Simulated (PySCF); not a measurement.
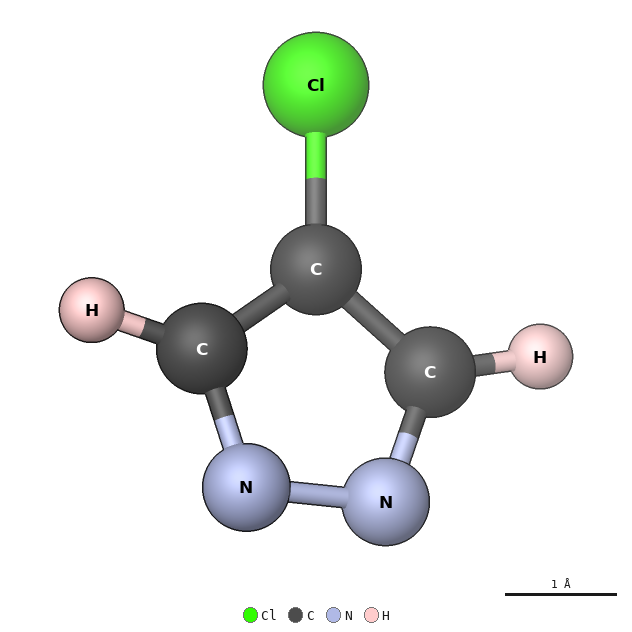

Atoms fade into the background with distance from the viewer. State: charge −1, singlet. The geometry was computed by an optimisation with PBE0-D3(BJ)/def2-SVP. No frequency run is at hand to confirm it as a minimum. Masses are those of the most abundant isotopes; constants are for the rigid equilibrium geometry.

Classify the rotor and give the rotational constants (GHz).

Answer. An asymmetric top (C2v): A = 9.86, B = 2.03, C = 1.69 GHz. Ray's parameter κ is −0.91, close to the prolate limit.

Cost: the PBE0-D3(BJ)/def2-SVP geometry optimisation behind this (8 atoms in its input) took 15 s on one thread (processor not recorded).
